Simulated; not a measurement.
# AlAs: geometry relaxation (part 1 of 2)

System: AlAs (slab, 4 atoms in the cell).
Method: DFT PBE+D3(BJ), scalar-relativistic, plane waves, PAW, no spin polarisation.

The input holds or restrains some coordinates. Forces given for the steps count only the free coordinates. It belongs to a series of runs on one base structure; here: bilayer, upper layer shifted by (0.667, 0.333). Figures and captions count atoms from 1; the log counts them from 0 in places.

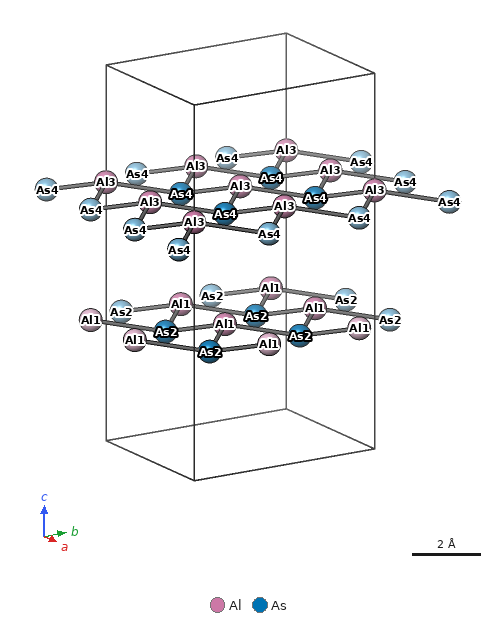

The input geometry (ball-and-stick view of the 2 × 2 repeat of the cell, with the vacuum cut short, seen slightly off an axis; neighbours outside the cell are drawn fainter; atoms are numbered from 1 in the order of the input). An atom can appear more than once, as a periodic image. Near neighbours in the periodic cell (some may lie outside the picture): Al has 3 As at 2.38 Å; As has 3 Al at 2.38 Å.

Input:
```yaml
crystal:
  lattice:
    - [4.0383929911, 0.0, 0.0]
    - [-2.0191964956, 3.4973509208, 0.0]
    - [0.0, 0.0, 34.4388368562]
  atoms:
    - { symbol: Al, position: [0.3333333333, 0.6666666667, 0.4520889742] }
    - { symbol: As, position: [0.6666666667, 0.3333333333, 0.4387404045] }
    - { symbol: Al, position: [0.0, 0.0, 0.5612595955] }
    - { symbol: As, position: [0.3333333333, 0.6666666667, 0.5479110258] }
  periodic: [true, true, false]
basis:
  ecutwfc: 420
kpoints:
  mp_grid: { grid: [12, 12, 1] }
  band_path:
    path:
      - [0, 0, 0]
      - [0.5, 0, 0]
      - [0.3333333333333, 0.3333333333333, 0]
      - [0, 0, 0]
    npoints: 8
hamiltonian:
  xc: pbe
  dispersion: d3bj
scf:
  occupations: { method: gaussian, width: 0.02 }
output:
  forces: true
  stress: true
  eigenvalues: true
  write_density: true
  write_potential: true
  elf: true
  volumetric_format: npy
relax:
  adjacent_minimum: "off"
  f_tol: 0.01
  max_steps: 50
  constraints: [{ sites: [0, 2], fix: xy }]
```

Launched with:
```bash
dft run input.yaml --threads 1 --pin off --max-ram 2560MiB --backend cpu --events-out ev --progress --plain --runs-dir out
```

What the program printed:
```
Warning: output.stress: scf.convergence.dr2_threshold = 1e-7 eV (the SCF's general default) is looser than the 4e-10 eV advised for a printed stress (1e-10 eV for each atom of the cell: 4). What an SCF threshold leaves in a stress goes as its square root, and in the free energy as the threshold itself, and one threshold admits the most on a small cell: of the crystals measured, under no hybrid functional and no lock of the moments, on runs that ended without the residual-converged pass, on stresses that held no estimate of that error, the worst erred by over 100 MPa in a component at 1e-7 eV an atom and by under 5 at 1e-10. Every solve of this run answers to scf.convergence.dr2_threshold, and the tensor of one is reported: a single SCF on the reported geometry and on this run's grids (its basis.xc_grid and basis.ecutrho_ratio typed), with scf.convergence.dr2_threshold at 4e-10 eV or tighter, prints it and tightens no other solve. Else set scf.convergence.dr2_threshold to 4e-10 eV or tighter. The threshold is an SCF's pass mark: one that does not reach it within its budget of iterations ends unconverged, or closes short of it on a stop that the run arms, and scf.convergence.dr2_threshold's page says what that costs each kind of run
Engine: dft, x86_64-unknown-linux-gnu
Pseudopotentials: kind: paw
Pseudopotential: Al, paw, valence charge 3, recommended cutoff 420 eV (normal), Al.paw
Pseudopotential: As, paw, valence charge 15, recommended cutoff 420 eV (normal), As.paw
Functional definition: PBE
  parameter kappa = 0.804
  parameter beta = 0.06672455060314922
  exchange = pbe_x(kappa = kappa, mu = beta*pi^2/3)
  correlation = pbe_c(beta = beta)
Crystal: 4 atoms, lattice volume = 486.403 Å³
Basis set: ecut = 420 eV, 9535 PW (Γ), exchange–correlation on 54×54×480 points (8 copies of the dense FFT grid, shifted against one another)
Bands: 22, of which v1, the nominal top of the filled ones, is band 18 counted from 1 (17 counted from 0)
Symmetry: 6 space group operations
Space group: P3m1 (ITA 156), of the structure as read, at distance tolerance 7.9e-5 Å
k-points: 19 of 144 (time reversal used)
Non-local potential: Al, projectors of the file, l = 0: 2, l = 1: 2, l = 2: 1
Non-local potential: As, projectors of the file, l = 0: 2, l = 1: 2, l = 2: 3, l = 3: 1
PAW form: soft (Blöchl's): semilocal exchange-correlation on the pseudo side does not see the compensation charge
PAW one-centre angular grid: Al, 110 points (default); XC on 64 Gauss nodes
PAW one-centre angular grid: As, 590 points (default); XC on 64 Gauss nodes
Initial density: superposition of atomic densities (neutral atoms: chi_scale 0, normalization atom), corrected by the library's trained network
Initial wavefunctions: pseudopotential atomic-orbital guess
Functional: x = pbe(κ = 0.804, μ = 0.2195149727645171), c = pbe(β = 0.06672455060314922)
SCF iter   1: F=—  HF=-10788.189836 eV  |F-HF|=—  |Δ(HF+E_count)|=         —  Δρ=1.66e-3  dr2=2.32e-1  ethr=1.77e-3  ⟨swp⟩=12.2  Hψ=3000  notcnv=0
preconditioner: auto → Resta (q_TF=auto, 1.768 Å⁻¹)  ε∞=1.8  [insulator: Δε(μ)=1.293 eV  Ē_g=7.526 eV  σ=0.020 eV  W_gap=1.00  n_scr=18 (ndim 8)  ℏωp=6.7 eV  f_vac=0.750  D(μ)=0.00/eV (n_scr^D=0)  ε∞_Penn≈1.8  vacuum switching on, ρ_ref=4.1e-3 e/Å³]
SCF iter   2: F=—  HF=-10788.208872 eV  |F-HF|=—  |Δ(HF+E_count)|=   1.90e-2  Δρ=2.70e-3  dr2=6.70e-1  ethr=6.45e-4  ⟨swp⟩=3.9  Hψ=875  notcnv=0  recentre
SCF iter   3: F=—  HF=-10788.161258 eV  |F-HF|=—  |Δ(HF+E_count)|=   4.76e-2  Δρ=8.23e-4  dr2=4.33e-2  ethr=6.45e-4  ⟨swp⟩=3.5  Hψ=805  notcnv=0
SCF iter   4: F=—  HF=-10788.154752 eV  |F-HF|=—  |Δ(HF+E_count)|=   6.51e-3  Δρ=3.30e-4  dr2=2.34e-3  ethr=1.20e-4  ⟨swp⟩=3.3  Hψ=753  notcnv=0
SCF iter   5: F=—  HF=-10788.154775 eV  |F-HF|=—  |Δ(HF+E_count)|=   2.35e-5  Δρ=1.04e-4  dr2=1.62e-4  ethr=6.49e-6  ⟨swp⟩=2.3  Hψ=780  notcnv=0
SCF iter   6: F=—  HF=-10788.154771 eV  |F-HF|=—  |Δ(HF+E_count)|=   4.63e-6  Δρ=3.91e-5  dr2=1.07e-5  ethr=4.49e-7  ⟨swp⟩=2.8  Hψ=585  notcnv=0
SCF iter   7: F=—  HF=-10788.154776 eV  |F-HF|=—  |Δ(HF+E_count)|=   5.57e-6  Δρ=1.25e-5  dr2=4.52e-6  ethr=6.94e-9  ⟨swp⟩=19.9  Hψ=5023  notcnv=0
SCF iter   8: F=-10788.154776 eV  HF=-10788.154777 eV  |F-HF|=7.77e-7  |Δ(HF+E_count)|=   3.05e-7  Δρ=6.30e-6  dr2=1.14e-6  ethr=6.94e-9  ⟨swp⟩=14.8  Hψ=3957  notcnv=0
SCF 1 converged in 8 iterations: F = -10788.154776 eV  dr2 = 1.14e-6
  greatest PAW one-centre occupation: 0.999 electrons in one spin orbital (limit 2), on the As atom at site 3 (counted from 0), in its partial waves of l = 2
relax step   1: F+E_penalty+E_count = -10788.15477575 eV  Δ(F+E_penalty+E_count) = +0.000e0 eV  max|allowed force component| = 3.976e-1 eV/Å  Δτ_max = 0.0000 Å  (8 SCF iters, dr2 threshold 2.50e-6 eV, accepted)
Initial density: handed on by an earlier stage of this run
Initial wavefunctions: those handed on with the density
iter 1 solved again at ethr=5.71e-4 eV; its pass at ethr=3.10e-3 eV (dr2=2.05e-1 eV) is discarded
SCF iter   1: F=—  HF=-10788.295287 eV  |F-HF|=—  |Δ(HF+E_count)|=         —  Δρ=4.05e-3  dr2=2.13e-1  ethr=5.71e-4  ⟨swp⟩=2.0  Hψ=2368  notcnv=0
preconditioner: auto → Resta (q_TF=auto, 1.768 Å⁻¹)  ε∞=1.8  [insulator: Δε(μ)=1.010 eV  Ē_g=7.554 eV  σ=0.020 eV  W_gap=1.00  n_scr=18 (ndim 8)  ℏωp=6.7 eV  f_vac=0.761  D(μ)=0.00/eV (n_scr^D=0)  ε∞_Penn≈1.8  vacuum switching on, ρ_ref=4.1e-3 e/Å³]
SCF iter   2: F=—  HF=-10788.303902 eV  |F-HF|=—  |Δ(HF+E_count)|=   8.62e-3  Δρ=2.59e-3  dr2=4.20e-1  ethr=5.71e-4  ⟨swp⟩=4.6  Hψ=983  notcnv=0
SCF iter   3: F=—  HF=-10788.284974 eV  |F-HF|=—  |Δ(HF+E_count)|=   1.89e-2  Δρ=1.93e-3  dr2=1.28e-1  ethr=5.71e-4  ⟨swp⟩=3.9  Hψ=1025  notcnv=0
SCF iter   4: F=—  HF=-10788.276618 eV  |F-HF|=—  |Δ(HF+E_count)|=   8.36e-3  Δρ=1.18e-3  dr2=1.32e-2  ethr=3.54e-4  ⟨swp⟩=2.4  Hψ=575  notcnv=0
SCF iter   5: F=—  HF=-10788.277842 eV  |F-HF|=—  |Δ(HF+E_count)|=   1.22e-3  Δρ=2.35e-4  dr2=3.03e-4  ethr=3.68e-5  ⟨swp⟩=3.5  Hψ=710  notcnv=0
SCF iter   6: F=—  HF=-10788.278009 eV  |F-HF|=—  |Δ(HF+E_count)|=   1.68e-4  Δρ=5.13e-5  dr2=4.61e-5  ethr=8.42e-7  ⟨swp⟩=2.9  Hψ=639  notcnv=0
iter 7 did not close the SCF: its close was put off until two iterations running show no level that it waits for move by more than its bar (scf_convergence_deferred on its scf_iter line)
SCF iter   7: F=-10788.278017 eV  HF=-10788.278018 eV  |F-HF|=2.30e-7  |Δ(HF+E_count)|=   8.55e-6  Δρ=1.31e-5  dr2=1.47e-6  ethr=2.74e-8  ⟨swp⟩=21.0  Hψ=4995  notcnv=0
SCF iter   8: F=-10788.278018 eV  HF=-10788.278018 eV  |F-HF|=9.22e-8  |Δ(HF+E_count)|=   6.06e-7  Δρ=4.41e-6  dr2=1.24e-7  ethr=4.09e-9  ⟨swp⟩=11.1  Hψ=3500  notcnv=0
SCF 2 converged in 8 iterations: F = -10788.278018 eV  dr2 = 1.24e-7
relax step   2: F+E_penalty+E_count = -10788.27801838 eV  Δ(F+E_penalty+E_count) = -1.232e-1 eV  max|allowed force component| = 3.797e-1 eV/Å  Δτ_max = 0.1947 Å  (8 SCF iters, dr2 threshold 9.88e-6 eV, accepted)
iter 1 solved again at ethr=5.15e-4 eV; its pass at ethr=3.10e-3 eV (dr2=1.85e-1 eV) is discarded
SCF iter   1: F=—  HF=-10788.311834 eV  |F-HF|=—  |Δ(HF+E_count)|=         —  Δρ=3.04e-3  dr2=1.96e-1  ethr=5.15e-4  ⟨swp⟩=2.0  Hψ=2298  notcnv=0
preconditioner: auto → Resta (q_TF=auto, 1.768 Å⁻¹)  ε∞=1.8  [insulator: Δε(μ)=0.726 eV  Ē_g=7.510 eV  σ=0.020 eV  W_gap=1.00  n_scr=18 (ndim 8)  ℏωp=6.7 eV  f_vac=0.762  D(μ)=0.00/eV (n_scr^D=0)  ε∞_Penn≈1.8  vacuum switching on, ρ_ref=4.1e-3 e/Å³]
SCF iter   2: F=—  HF=-10788.380733 eV  |F-HF|=—  |Δ(HF+E_count)|=   6.89e-2  Δρ=4.76e-3  dr2=2.16e0  ethr=5.15e-4  ⟨swp⟩=4.7  Hψ=1087  notcnv=0  recentre
preconditioner: auto → LDOS  [metal: Δε(μ)=0.014 eV  Ē_g=7.281 eV  σ=0.020 eV  W_gap=0.39  n_scr=18 (ndim 8)  ℏωp=6.7 eV  f_vac=0.762  D(μ)=1.38/eV (n_scr^D=6)  β→1.0]
SCF iter   3: F=—  HF=-10788.298665 eV  |F-HF|=—  |Δ(HF+E_count)|=   8.21e-2  Δρ=2.18e-3  dr2=8.69e-2  ethr=5.15e-4  ⟨swp⟩=4.2  Hψ=1059  notcnv=0
SCF iter   4: F=—  HF=-10788.293283 eV  |F-HF|=—  |Δ(HF+E_count)|=   5.38e-3  Δρ=5.25e-4  dr2=1.71e-3  ethr=2.41e-4  ⟨swp⟩=3.2  Hψ=717  notcnv=0
SCF iter   5: F=—  HF=-10788.293388 eV  |F-HF|=—  |Δ(HF+E_count)|=   1.05e-4  Δρ=1.49e-4  dr2=2.84e-4  ethr=4.76e-6  ⟨swp⟩=3.0  Hψ=731  notcnv=0
SCF iter   6: F=—  HF=-10788.293387 eV  |F-HF|=—  |Δ(HF+E_count)|=   1.42e-6  Δρ=4.36e-5  dr2=7.66e-5  ethr=7.89e-7  ⟨swp⟩=3.6  Hψ=785  notcnv=0
iter 7 did not close the SCF: its close was put off until two iterations running show no level that it waits for move by more than its bar (scf_convergence_deferred on its scf_iter line)
SCF iter   7: F=-10788.293393 eV  HF=-10788.293394 eV  |F-HF|=1.35e-6  |Δ(HF+E_count)|=   7.92e-6  Δρ=1.23e-5  dr2=3.39e-6  ethr=2.50e-8  ⟨swp⟩=18.5  Hψ=4702  notcnv=0
SCF iter   8: F=-10788.293396 eV  HF=-10788.293396 eV  |F-HF|=1.83e-7  |Δ(HF+E_count)|=   1.16e-6  Δρ=2.98e-6  dr2=1.02e-7  ethr=9.43e-9  ⟨swp⟩=12.6  Hψ=3589  notcnv=0
SCF 3 converged in 8 iterations: F = -10788.293396 eV  dr2 = 1.02e-7
  greatest PAW one-centre occupation: 0.999 electrons in one spin orbital (limit 2), on the As atom at site 1 (counted from 0), in its partial waves of l = 2
relax step   3: F+E_penalty+E_count = -10788.29339580 eV  Δ(F+E_penalty+E_count) = -1.538e-2 eV  max|allowed force component| = 5.073e-1 eV/Å  Δτ_max = 0.1949 Å  (8 SCF iters, dr2 threshold 9.01e-6 eV, accepted)
SCF iter   1: F=—  HF=-10788.320467 eV  |F-HF|=—  |Δ(HF+E_count)|=         —  Δρ=1.02e-3  dr2=2.69e-2  ethr=7.53e-4  ⟨swp⟩=4.5  Hψ=1193  notcnv=0
preconditioner: auto → Resta (q_TF=auto, 1.768 Å⁻¹)  ε∞=1.8  [insulator: Δε(μ)=0.664 eV  Ē_g=7.501 eV  σ=0.020 eV  W_gap=1.00  n_scr=18 (ndim 8)  ℏωp=6.7 eV  f_vac=0.761  D(μ)=0.00/eV (n_scr^D=0)  ε∞_Penn≈1.8  vacuum switching on, ρ_ref=4.1e-3 e/Å³]
SCF iter   2: F=—  HF=-10788.328785 eV  |F-HF|=—  |Δ(HF+E_count)|=   8.32e-3  Δρ=1.32e-3  dr2=1.51e-1  ethr=7.47e-5  ⟨swp⟩=4.3  Hψ=904  notcnv=0
SCF iter   3: F=—  HF=-10788.318437 eV  |F-HF|=—  |Δ(HF+E_count)|=   1.03e-2  Δρ=4.85e-4  dr2=1.34e-2  ethr=7.47e-5  ⟨swp⟩=4.4  Hψ=811  notcnv=0
SCF iter   4: F=—  HF=-10788.317576 eV  |F-HF|=—  |Δ(HF+E_count)|=   8.61e-4  Δρ=2.15e-4  dr2=2.56e-4  ethr=3.72e-5  ⟨swp⟩=2.7  Hψ=739  notcnv=0
SCF iter   5: F=-10788.317565 eV  HF=-10788.317569 eV  |F-HF|=4.60e-6  |Δ(HF+E_count)|=   6.74e-6  Δρ=7.02e-5  dr2=3.38e-5  ethr=2.78e-7  ⟨swp⟩=19.3  Hψ=5434  notcnv=0
SCF 4 converged in 5 iterations: F = -10788.317565 eV  dr2 = 3.38e-5
  Residual-converged pass: ⟨swp⟩=1.2  Hψ=499  notcnv=0  max |occ|·‖R‖ = 7.0e-9 eV (tolerance 1.0e-8 eV)  dr2=3.38e-5  dr2_onsite=1.25e-6  max |Δocc| = 2.9e-153
relax step   4: F+E_penalty+E_count = -10788.31756477 eV  Δ(F+E_penalty+E_count) = -2.417e-2 eV  max|allowed force component| = 8.858e-2 eV/Å  Δτ_max = 0.0718 Å  (5 SCF iters, dr2 threshold 1.00e-4 eV, accepted)
SCF iter   1: F=—  HF=-10788.319308 eV  |F-HF|=—  |Δ(HF+E_count)|=         —  Δρ=6.21e-4  dr2=4.68e-3  ethr=2.09e-4  ⟨swp⟩=3.7  Hψ=1041  notcnv=0
preconditioner: auto → Resta (q_TF=auto, 1.768 Å⁻¹)  ε∞=1.8  [insulator: Δε(μ)=0.709 eV  Ē_g=7.488 eV  σ=0.020 eV  W_gap=1.00  n_scr=18 (ndim 8)  ℏωp=6.7 eV  f_vac=0.759  D(μ)=0.00/eV (n_scr^D=0)  ε∞_Penn≈1.8  vacuum switching on, ρ_ref=4.1e-3 e/Å³]
SCF iter   2: F=—  HF=-10788.319277 eV  |F-HF|=—  |Δ(HF+E_count)|=   3.04e-5  Δρ=4.23e-4  dr2=8.78e-3  ethr=1.30e-5  ⟨swp⟩=3.7  Hψ=860  notcnv=0
SCF iter   3: F=—  HF=-10788.319440 eV  |F-HF|=—  |Δ(HF+E_count)|=   1.63e-4  Δρ=3.63e-4  dr2=1.16e-2  ethr=1.30e-5  ⟨swp⟩=3.5  Hψ=653  notcnv=0
SCF iter   4: F=—  HF=-10788.318809 eV  |F-HF|=—  |Δ(HF+E_count)|=   6.32e-4  Δρ=2.00e-4  dr2=2.11e-3  ethr=1.30e-5  ⟨swp⟩=2.5  Hψ=574  notcnv=0
SCF iter   5: F=—  HF=-10788.318676 eV  |F-HF|=—  |Δ(HF+E_count)|=   1.33e-4  Δρ=4.55e-5  dr2=9.97e-5  ethr=5.87e-6  ⟨swp⟩=2.1  Hψ=535  notcnv=0
SCF iter   6: F=—  HF=-10788.318675 eV  |F-HF|=—  |Δ(HF+E_count)|=   1.08e-6  Δρ=9.17e-6  dr2=1.26e-6  ethr=2.77e-7  ⟨swp⟩=2.1  Hψ=570  notcnv=0
SCF iter   7: F=-10788.318675 eV  HF=-10788.318675 eV  |F-HF|=4.05e-8  |Δ(HF+E_count)|=   7.24e-8  Δρ=2.39e-6  dr2=6.15e-8  ethr=1.36e-9  ⟨swp⟩=19.7  Hψ=4517  notcnv=0
SCF 5 converged in 7 iterations: F = -10788.318675 eV  dr2 = 6.15e-8
  Residual-converged pass: ⟨swp⟩=1.1  Hψ=495  notcnv=0  max |occ|·‖R‖ = 7.0e-9 eV (tolerance 1.0e-8 eV)  dr2=6.15e-8  dr2_onsite=2.80e-8  max |Δocc| = 1.6e-142
relax step   5: F+E_penalty+E_count = -10788.31867453 eV  Δ(F+E_penalty+E_count) = -1.110e-3 eV  max|allowed force component| = 3.396e-2 eV/Å  Δτ_max = 0.0379 Å  (7 SCF iters, dr2 threshold 4.90e-7 eV, accepted)
SCF iter   1: F=—  HF=-10788.319150 eV  |F-HF|=—  |Δ(HF+E_count)|=         —  Δρ=2.31e-4  dr2=5.97e-4  ethr=1.71e-5  ⟨swp⟩=3.4  Hψ=1027  notcnv=0
preconditioner: auto → Resta (q_TF=auto, 1.768 Å⁻¹)  ε∞=1.8  [insulator: Δε(μ)=0.701 eV  Ē_g=7.496 eV  σ=0.020 eV  W_gap=1.00  n_scr=18 (ndim 8)  ℏωp=6.7 eV  f_vac=0.760  D(μ)=0.00/eV (n_scr^D=0)  ε∞_Penn≈1.8  vacuum switching on, ρ_ref=4.1e-3 e/Å³]
SCF iter   2: F=—  HF=-10788.319076 eV  |F-HF|=—  |Δ(HF+E_count)|=   7.36e-5  Δρ=1.12e-4  dr2=2.15e-4  ethr=1.66e-6  ⟨swp⟩=3.0  Hψ=771  notcnv=0
SCF iter   3: F=—  HF=-10788.319085 eV  |F-HF|=—  |Δ(HF+E_count)|=   8.53e-6  Δρ=9.19e-5  dr2=4.62e-4  ethr=5.98e-7  ⟨swp⟩=2.3  Hψ=545  notcnv=0
SCF iter   4: F=—  HF=-10788.319057 eV  |F-HF|=—  |Δ(HF+E_count)|=   2.82e-5  Δρ=5.37e-5  dr2=1.20e-5  ethr=5.98e-7  ⟨swp⟩=2.0  Hψ=541  notcnv=0
SCF iter   5: F=—  HF=-10788.319062 eV  |F-HF|=—  |Δ(HF+E_count)|=   5.70e-6  Δρ=2.15e-5  dr2=3.44e-6  ethr=3.34e-8  ⟨swp⟩=2.8  Hψ=621  notcnv=0
SCF iter   6: F=—  HF=-10788.319063 eV  |F-HF|=—  |Δ(HF+E_count)|=   3.41e-7  Δρ=4.81e-6  dr2=1.19e-7  ethr=9.55e-9  ⟨swp⟩=2.0  Hψ=577  notcnv=0
SCF iter   7: F=-10788.319063 eV  HF=-10788.319063 eV  |F-HF|=1.08e-9  |Δ(HF+E_count)|=   4.85e-8  Δρ=8.43e-7  dr2=6.07e-9  ethr=2.78e-10  ⟨swp⟩=15.6  Hψ=3687  notcnv=0
SCF 6 converged in 7 iterations: F = -10788.319063 eV  dr2 = 6.07e-9
relax step   6: F+E_penalty+E_count = -10788.31906286 eV  Δ(F+E_penalty+E_count) = -3.883e-4 eV  max|allowed force component| = 5.988e-4 eV/Å  Δτ_max = 0.0118 Å  (7 SCF iters, accepted)
```

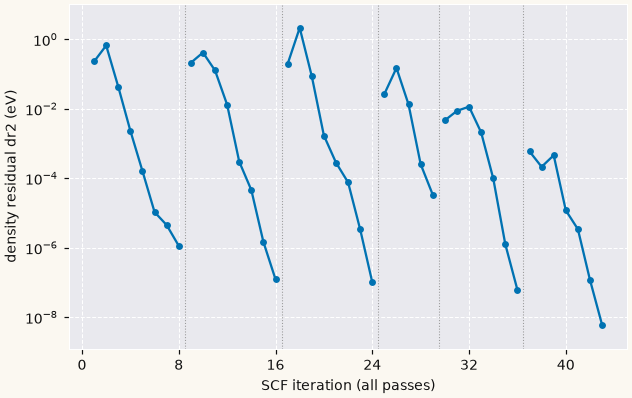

Convergence of the self-consistent field: density residual dr2 against the SCF iteration. The dotted lines part the SCF passes of the relaxation: geometry steps, rejected trials and re-solves on a re-selected basis. The 6 passes take 5 to 8 iterations each, 43 in all.

The PBE+D3(BJ) relaxation behind this (4 atoms in its input) took 50 s of wall time on one thread of AMD EPYC 9R45 (Zen 5), with a peak memory of 0.67 GiB. The host was shared with other jobs. The program was a development build.
